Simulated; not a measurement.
**Pt(111) + 3 layers Ru(0001) / 4.0 Å vacuum / Pt(111): current against voltage**

What do a few layers of another metal do to the tunnel current? Case: Pt(111) + 3 layers Ru(0001) / 4.0 Å vacuum / Pt(111).

Calculated with an electronic-structure code; plane-wave DFT, PBE, PAW files; density and current solved under bias between two reservoirs (Landauer), atoms on ideal sites.

## (1) Set-up

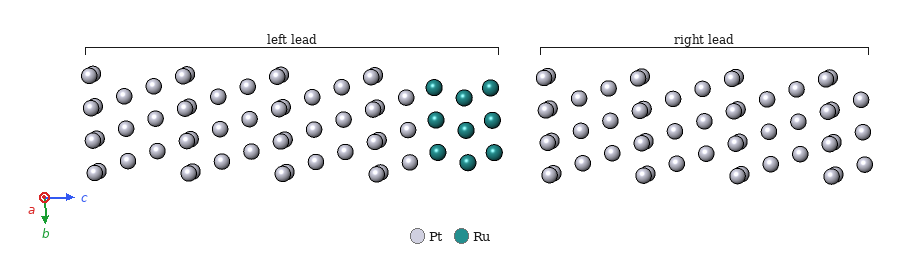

The starting structure, seen from the side, with the c axis across the page (platinum light grey, ruthenium teal). 1×3×1 cells are drawn. Some periodic images of atoms are drawn too.

The cell holds 25 atoms: 22 Pt and 3 Ru. Cell: a = 2.773 Å, b = 2.773 Å, c = 69.513 Å, α = 90.0°, β = 90.0°, γ = 120.0°. It derives from Pt and Ru. Regions: left lead, 14 atoms (11 Pt and 3 Ru); right lead, 11 atoms (11 Pt). Vacuum lies along c.

## (2) Current against voltage

The density is solved on a 8×8 mesh with one point along the slab's normal, since vacuum closes the cell; the transmission takes a finer 18×18 mesh, because tunnelling weighs small parts of the zone. The current is taken at 300 K, and the energy step of 0.036 eV resolves that Fermi function; the density is filled with the wider smearing of 0.1 eV, which the coarser mesh needs. The outer part of each lead acts as a reservoir. Both signs of the bias are run because the two electrodes differ.

File input.yaml:

```yaml
crystal:
  lattice:
    - [2.7731313745, 0.0, 0.0]
    - [-1.3865656872, 2.4016022183, 0.0]
    - [0.0, 0.0, 69.5127918122]
  atoms:
    - { symbol: Pt, position: [0.0, 0.0, 0.10070089] }
    - { symbol: Pt, position: [0.3333333333, 0.6666666667, 0.1332740643] }
    - { symbol: Pt, position: [0.6666666667, 0.3333333333, 0.1658472386] }
    - { symbol: Pt, position: [0.0, 0.0, 0.198420413] }
    - { symbol: Pt, position: [0.3333333333, 0.6666666667, 0.2309935873] }
    - { symbol: Pt, position: [0.6666666667, 0.3333333333, 0.2635667616] }
    - { symbol: Pt, position: [0.0, 0.0, 0.2961399359] }
    - { symbol: Pt, position: [0.3333333333, 0.6666666667, 0.3287131103] }
    - { symbol: Pt, position: [0.6666666667, 0.3333333333, 0.3612862846] }
    - { symbol: Pt, position: [0.0, 0.0, 0.3938594589] }
    - { symbol: Pt, position: [0.3333333333, 0.6666666667, 0.4264326333] }
    - { symbol: Ru, position: [0.6666666667, 0.3333333333, 0.4573801765] }
    - { symbol: Ru, position: [0.3333333333, 0.6666666667, 0.4867020888] }
    - { symbol: Ru, position: [0.6666666667, 0.3333333333, 0.5160240011] }
    - { symbol: Pt, position: [0.0, 0.0, 0.5735673667] }
    - { symbol: Pt, position: [0.3333333333, 0.6666666667, 0.6061405411] }
    - { symbol: Pt, position: [0.6666666667, 0.3333333333, 0.6387137154] }
    - { symbol: Pt, position: [0.0, 0.0, 0.6712868897] }
    - { symbol: Pt, position: [0.3333333333, 0.6666666667, 0.7038600641] }
    - { symbol: Pt, position: [0.6666666667, 0.3333333333, 0.7364332384] }
    - { symbol: Pt, position: [0.0, 0.0, 0.7690064127] }
    - { symbol: Pt, position: [0.3333333333, 0.6666666667, 0.801579587] }
    - { symbol: Pt, position: [0.6666666667, 0.3333333333, 0.8341527614] }
    - { symbol: Pt, position: [0.0, 0.0, 0.8667259357] }
    - { symbol: Pt, position: [0.3333333333, 0.6666666667, 0.89929911] }
kpoints:
  mp_grid: { grid: [8, 8, 1] }
hamiltonian:
  xc: pbe
scf:
  occupations: { method: fermi_dirac, width: 0.1 }
  max_iter: 80
output:
  current_voltage:
    leads: [[4, 5], [18, 19]]
    bias: [0.5, -0.5, 1.0, -1.0]
    kmesh: [18, 18]
    de: 0.036
    electrode_ends: [13, 14]
  write_potential: true
  write_density: true
  volumetric_format: npy
  elf: true
```

Started as:

```console
dft run input.yaml --threads 4 --pin off --max-ram 15360MiB --backend cpu --events-out ev --progress --plain --runs-dir out
```

Numbers of over 12 decimals in the logs are rounded to 6 here.

Output:

```text
Engine: dft, aarch64-unknown-linux-gnu
Pseudopotentials: kind: paw
Pseudopotential: Pt, paw, valence charge 18, recommended cutoff 420 eV (normal), Pt.paw
Pseudopotential: Ru, paw, valence charge 16, recommended cutoff 420 eV (normal), Ru.paw
Functional definition: PBE
  parameter kappa = 0.804
  parameter beta = 0.066725
  exchange = pbe_x(kappa = kappa, mu = beta*pi^2/3)
  correlation = pbe_c(beta = beta)
Crystal: 25 atoms, lattice volume = 462.952 Å³
Basis set: ecut = 420 eV, 9125 PW (Γ)
Bands: 267, of which v1, the nominal top of the filled ones, is band 222 counted from 1 (221 counted from 0)
Symmetry: 6 space group operations
Space group: P3m1 (ITA 156), of the structure as read, at distance tolerance 7.7e-5 Å
k-points: 10 of 64 (time reversal used)
Non-local potential: Pt, projectors of the file, l = 0: 3, l = 1: 2, l = 2: 2, l = 3: 1
Non-local potential: Ru, projectors of the file, l = 0: 3, l = 1: 2, l = 2: 2, l = 3: 1
PAW form: soft (Blöchl's): semilocal exchange-correlation on the pseudo side does not see the compensation charge
PAW one-centre angular grid: Pt, 590 points (default); XC on 64 Gauss nodes
PAW one-centre angular grid: Ru, 590 points (default); XC on 64 Gauss nodes
Initial density: superposition of atomic densities (neutral atoms: chi_scale 0, normalization atom), corrected by the library's trained network
Initial wavefunctions: pseudopotential atomic-orbital guess
Functional: x = pbe(κ = 0.804, μ = 0.219515), c = pbe(β = 0.066725)
SCF iter   1: F=—  HF=-293140.076734 eV  |F-HF|=—  |Δ(HF+E_count)|=         —  Δρ=1.96e-2  dr2=2.13e2  ethr=1.77e-3  ⟨swp⟩=6.2  Hψ=9674  notcnv=0  defer=109
preconditioner: auto → LDOS  [metal: Δε(μ)=0.023 eV  Ē_g=7.856 eV  σ=0.100 eV  W_gap=0.06  n_scr=148 (ndim 8)  ℏωp=27.0 eV  f_vac=0.172  D(μ)=40.50/eV (n_scr^D=490)  β→1.0]
SCF iter   2: F=—  HF=-293139.861743 eV  |F-HF|=—  |Δ(HF+E_count)|=   2.15e-1  Δρ=4.56e-3  dr2=1.54e0  ethr=1.77e-3  ⟨swp⟩=1.7  Hψ=3113  notcnv=0  defer=149
SCF iter   3: F=—  HF=-293139.860549 eV  |F-HF|=—  |Δ(HF+E_count)|=   1.19e-3  Δρ=1.80e-3  dr2=5.84e-2  ethr=3.47e-4  ⟨swp⟩=1.6  Hψ=2648  notcnv=0  defer=161
SCF iter   4: F=—  HF=-293139.859960 eV  |F-HF|=—  |Δ(HF+E_count)|=   5.88e-4  Δρ=4.48e-4  dr2=6.40e-3  ethr=1.31e-5  ⟨swp⟩=1.6  Hψ=2733  notcnv=0  defer=161
SCF iter   5: F=—  HF=-293139.860208 eV  |F-HF|=—  |Δ(HF+E_count)|=   2.48e-4  Δρ=1.43e-4  dr2=5.73e-4  ethr=1.44e-6  ⟨swp⟩=2.3  Hψ=3525  notcnv=0  defer=161
SCF iter   6: F=—  HF=-293139.860221 eV  |F-HF|=—  |Δ(HF+E_count)|=   1.22e-5  Δρ=7.02e-5  dr2=1.02e-4  ethr=1.29e-7  ⟨swp⟩=2.1  Hψ=3594  notcnv=0  defer=161
SCF iter   7: F=—  HF=-293139.860242 eV  |F-HF|=—  |Δ(HF+E_count)|=   2.10e-5  Δρ=3.14e-5  dr2=2.03e-5  ethr=2.30e-8  ⟨swp⟩=2.0  Hψ=3207  notcnv=0  defer=161
[...]
bias -1 V, iteration 11: dr2 8.95e-7 eV, mean Fermi level 17.7570 eV
bias -1 V, iteration 12: dr2 6.03e-7 eV, mean Fermi level 17.7570 eV
bias -1 V, iteration 13: dr2 7.77e-8 eV, mean Fermi level 17.7570 eV
transmission: 182 of 1813 steps passed
transmission: 363 of 1813 steps passed
[...]
transmission: 1813 of 1813 steps passed
WARN: The output density's exchange-correlation potential varies sharply where the density is thin. Do not read a vacuum level from v_tot or v_xc, or from such a field of the output density. On a cell that repeats whose density bears no net charge and no dipole along the vacuum's axis use v_es (v_loc + v_h of the components); under efield.dipole_correction with no amplitude use v_es + v_field, which holds any externa [...]
SCF converged after 10 iterations
Free energy (F): -293139.860915 eV
Harris-Foulkes:  -293139.860915 eV  (|F-HF|=7.79e-8)
Internal energy: -293138.497485 eV  (E = F + TS)
E sigma→0 (E₀):  -293139.179200 eV
Entropy (-TS):   -1.363429 eV (-54.537 meV/atom)
Fermi energy:    17.727531 eV
--- Per-component energies (eV) ---
  E_band       = -5468.211669
  E_kinetic    = 15575.791546
  E_local      = -808804.893908  (includes V_loc(G=0)·N_el)
  E_nonlocal   = 5426.070437
  E_hartree    = 398364.788330
  E_xc         = -6332.485889
  E_vxc        = -7382.340726  (∫ρ·V_xc dr)
  E_paw        = -218370.670327  (= ΣΔE_a)
  E_vpaw       = -7012.448102  (= ΣTr[D̂ρ^β])
  E_aug_tail   = 0.003935  (compensation charges beyond the density's cutoff)
  E_ewald      = 321002.898390
  E_smearing   = -1.363429  (= −TS)
  E_closure    = 0.000000  (closes the sum)
  Σ components = -293139.860915   (vs F -293139.860915, Δ=0.00e0)
--- Band table (eV; the first three rows and the last of 10) ---
  k-point 0: bands = [... 218 lower, 16.5022, 16.5022, 16.5945, 16.5945, 16.7024, 16.8132, 16.8132, 16.8982, ... 41 higher]
  k-point 1: bands = [... 218 lower, 16.3810, 16.4596, 16.5226, 16.5667, 16.6573, 16.6606, 16.7772, 16.8491, ... 41 higher]
  k-point 2: bands = [... 218 lower, 16.7477, 16.7737, 16.8329, 16.8455, 16.9360, 17.0481, 17.2181, 17.2261, ... 41 higher]
  k-point 9: bands = [... 218 lower, 17.7631, 17.7797, 17.7849, 18.3349, 18.5117, 18.6349, 18.9744, 21.6415, ... 41 higher]
--- Current–voltage curve ---
  leads      : [4, 5] from 7.00 to 29.64 and [18, 19] from 39.87 to 62.51 Å, reservoirs outside 21.41 and 48.10
  electrodes : end at 35.87 and 39.87 Å
  density    : 282 bands, filled at a thermal energy of 1.000e-1 eV; current at 300 K
  bias (V)   current (A)   every other point   every other energy   edges, levels   drop (V)   electrons moved   misfit (meV)   iterations
        +0      0.0000e0            0.0000e0             0.0000e0        0.0000e0     +0.000            0.00e0           34.1   10
      +0.5     1.1296e-5           1.0388e-5            1.1312e-5       2.6616e-8     +0.459           3.92e-3           32.6   12
      -0.5    -1.2713e-5          -1.1823e-5           -1.2715e-5       3.0375e-8     -0.452          -3.72e-3           34.9   12
        +1     2.0145e-5           1.8681e-5            2.0132e-5       8.4382e-8     +0.929           1.01e-2           33.3   14
        -1    -2.3264e-5          -2.3864e-5           -2.3250e-5       2.2882e-8     -0.912          -9.76e-3           34.9   13
  At 0 V the conductance is 2.4264e-5 S, 3.6433e14 S/m².
```

It took 19 min on 4 threads of Arm Neoverse V1, shared host; peak memory 3.6 GiB.

Reading the cycles: dr2 is the Hartree energy of the density residual (eV), the measure of convergence; HF is the Harris–Foulkes estimate of the energy, which meets the free energy F at convergence.

Numbers from this step:

| Quantity | Value |
| --- | --- |
| free energy | -293139.8609 eV |
| energy at zero smearing | -293139.1792 eV |
| Fermi energy | 17.73 eV |
| conductance at 0 V | 3.64e14 S/m² |
| conductance at 0 V per cell | 0.3132 G₀ |
| current at 0.5 V | 1.13e-5 A |
| voltage drop at 0.5 V | 0.4585 V |
| current at -0.5 V | -1.27e-5 A |
| voltage drop at -0.5 V | -0.4521 V |
| current at 1 V | 2.01e-5 A |
| voltage drop at 1 V | 0.9286 V |
| current at -1 V | -2.33e-5 A |
| voltage drop at -1 V | -0.9118 V |
| cell area | 6.660 Å² |
| I/V at the lowest positive bias, per cell | 0.2916 G₀ |

Cell area 6.660 Å². Table of current through one cell, I by bias:

```
bias (V)  current through one cell, I (μA)
  -1.000                             -23.3
  -0.500                             -12.7
   0.000                                 0
   0.500                              11.3
   1.000                              20.1
```

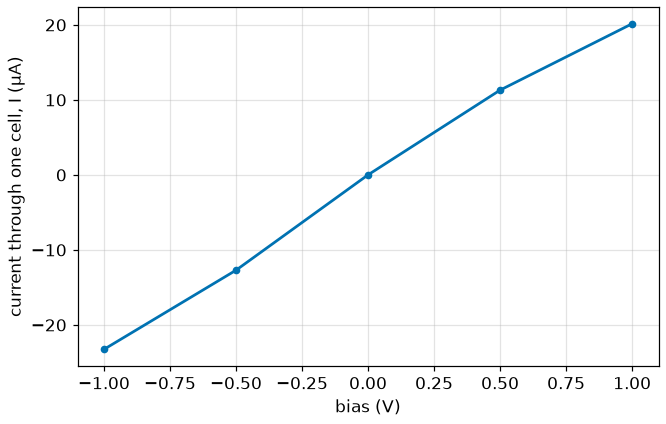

Current through one cell, I, plotted against bias.

Curves for up to five of the biases; the window between the two Fermi levels is ±V/2. Table of transmission per spin, zone mean by energy, zero at the mean Fermi level; read off at these points:

```
energy (eV)    0 V  0.5 V  -0.5 V    1 V   -1 V
      -0.70      -      -       -  0.203  0.213
      -0.68      -      -       -  0.206  0.222
      -0.60      -      -       -  0.174  0.234
      -0.50      -  0.245   0.228  0.178  0.278
      -0.40      -  0.239   0.283  0.200  0.272
      -0.30      -  0.240   0.271  0.225  0.218
      -0.20  0.312  0.260   0.306  0.216  0.309
      -0.14  0.337  0.300   0.294  0.216  0.360
      -0.10  0.328  0.306   0.285  0.217  0.388
      -0.04  0.317  0.294   0.316  0.239  0.390
       0.00  0.316  0.314   0.360  0.264  0.392
       0.04  0.304  0.307   0.387  0.280  0.388
       0.10  0.329  0.284   0.374  0.297  0.311
       0.18  0.356  0.327   0.344  0.317  0.280
       0.20  0.340  0.310   0.338  0.323  0.281
       0.22  0.326  0.297   0.329  0.325  0.282
       0.30      -  0.293   0.263  0.311  0.298
       0.40      -  0.291   0.218  0.312  0.283
       0.47      -  0.263   0.269  0.300  0.246
       0.50      -  0.259   0.254  0.297  0.245
       0.60      -      -       -  0.274  0.208
       0.70      -      -       -  0.266  0.190
```

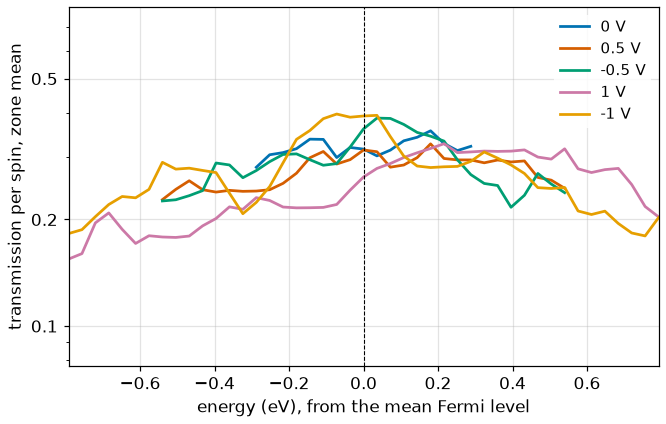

Transmission per spin, zone mean, plotted against energy.

Table of open channels of the leads at 0 V, zone mean by energy, zero at the Fermi level:

```
energy (eV)  channels left  channels right
     -0.288           1.84            1.84
     -0.252           1.97            1.97
     -0.216           2.06            2.06
     -0.180           2.08            2.08
     -0.144           2.15            2.08
     -0.108           1.91            1.93
     -0.072           1.93            1.90
     -0.036           1.99            1.95
      0.000           1.88            1.84
      0.036           1.79            1.79
      0.072           1.76            1.72
      0.108           1.64            1.60
      0.144           1.47            1.44
      0.180           1.29            1.29
      0.216           1.19            1.19
      0.252           1.18            1.21
      0.288           1.05            1.05
```

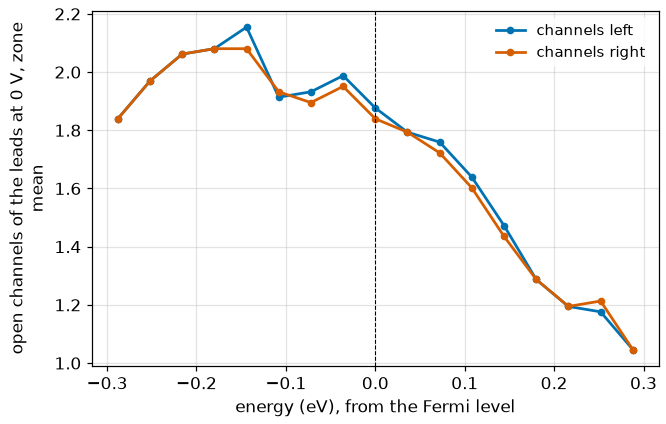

Open channels of the leads at 0 V, zone mean, plotted against energy.

Hartree potential energy less that at 0 V, planar mean against z:

```
z (Å)  0.5 V (eV)  -0.5 V (eV)  1 V (eV)  -1 V (eV)
   10       0.241       -0.238     0.478     -0.471
   20       0.219       -0.219     0.438     -0.440
   30       0.186       -0.189     0.393     -0.392
   40      -0.240        0.246    -0.503      0.486
   50      -0.231        0.226    -0.475      0.460
   60      -0.257        0.259    -0.518      0.524
```

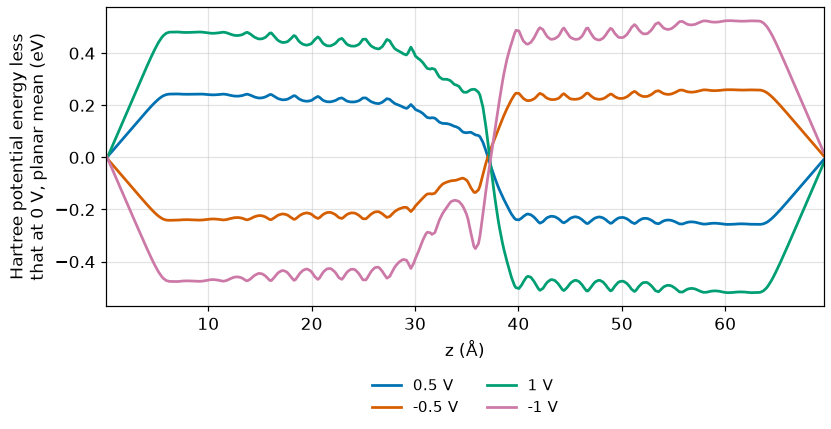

Hartree potential energy less that at 0 V, planar mean against z.

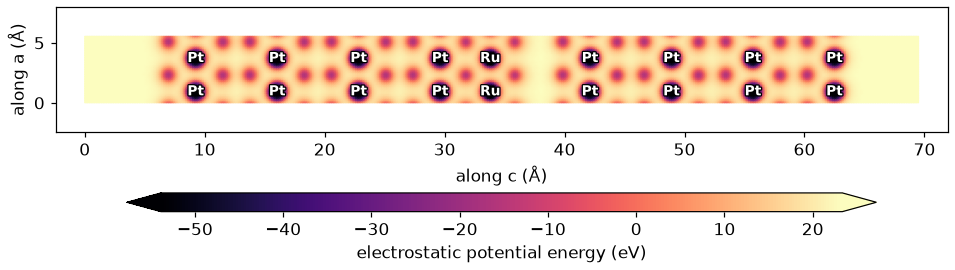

Electrostatic potential energy in the ca plane at fractional y = 0.667, with atoms of Pt and Ru within 0.2 Å of it. With pseudopotentials it is smooth inside the atoms' cores, unlike the true potential.

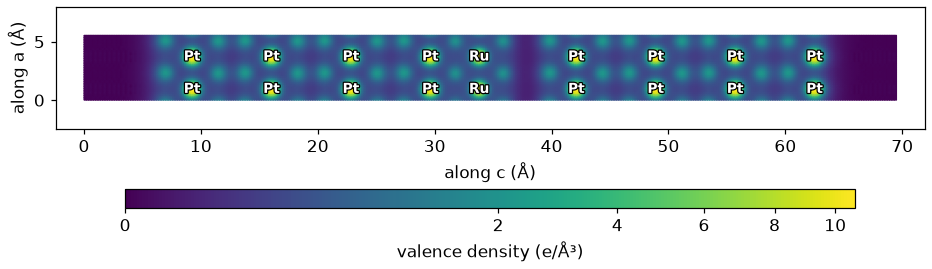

Valence density in the ca plane at fractional y = 0.667, with atoms of Pt and Ru within 0.2 Å of it. It is the smooth field of the valence electrons, not physical close to the nuclei. The colour scale is stretched toward low values.

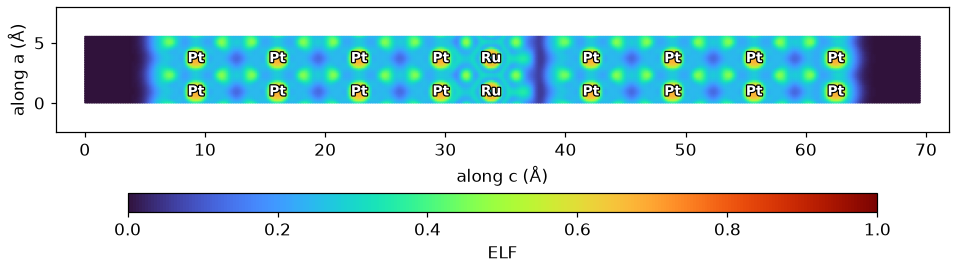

ELF in the ca plane at fractional y = 0.667, with atoms of Pt and Ru within 0.2 Å of it. It is the smooth field of the valence electrons, not physical close to the nuclei.

The biased cycles converged, and the potential of a lead differs from one period to the next by at most 35 meV, within some hundredths of an eV as wanted.

By hand: at 1 V the transmission averages 0.261 per spin between −V/2 and V/2, so I ≈ G0 T V = 7.748×10⁻⁵ S × 0.261 × 1 V = 2.0e-5 A, against 2.0e-5 A from the program's sum.

## (3) Differences of the sweep

This step: plane-wave DFT, PBE, PAW files; density and current solved under bias between two reservoirs (Landauer), differences of the sweep.

dI/dV by differences against bias:

```
bias (V)  dI/dV by differences (G0 a cell)
  -0.750                             0.272
  -0.250                             0.328
   0.250                             0.292
   0.750                             0.228
```

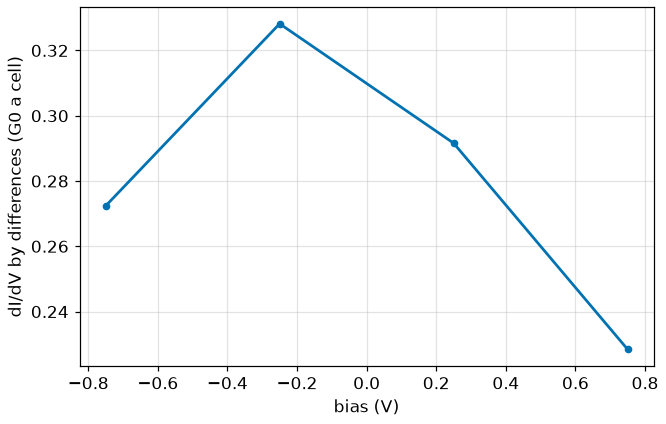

dI/dV by differences against bias.

Rectification, by row:

```
|V| (V)  I(+V) / |I(-V)|
    0.5           0.8885
      1           0.8659
```

## (4) Summary of results

| Property | Result |
| --- | --- |
| conductance at 0 V | 3.6e14 S/m² |
| current density at -1 V | -3.49e14 A/m² |
| current density at -0.5 V | -1.91e14 A/m² |
| current density at 0.5 V | 1.70e14 A/m² |
| current density at 1 V | 3.02e14 A/m² |
| voltage drop at 1 V | 0.929 V |

What this shows: The junction passes 3.0e14 A/m² at 1 V and has a conductance of 3.6e14 S/m² at 0 V. With 0.31 G0 per surface cell the junction lies between tunnelling and contact. 92.9 % of the bias falls between the cuts in the two leads at 1 V, the rest at the reservoirs. From 0.5 to 1 V in size, I/V changes by a factor of 0.89 on the positive branch (near linear) and 0.91 on the negative one (near linear). At ±1 V the current is 1.2 times larger when the upper lead has the higher Fermi level, and the half mesh gives the same sense (1.3). On every other k-point the current differs by up to 8.0 % (at 0.5 V), a sign, though no proof, that the mesh serves. Spin-orbit coupling is left out, which matters for Pt. Ru(0001) is stretched by 2.5 % in plane to fit Pt(111), at its own atomic volume.

[Logs are printed without paths, hosts, clocks, repeated set-up lines and the standing remarks that a program may print on its own settings, such as how far it seeks lower states.]

[Hosts, paths, dates, database ids (printed as entryN), source tags and the programs' standing remarks are cut or masked in the printed files.]
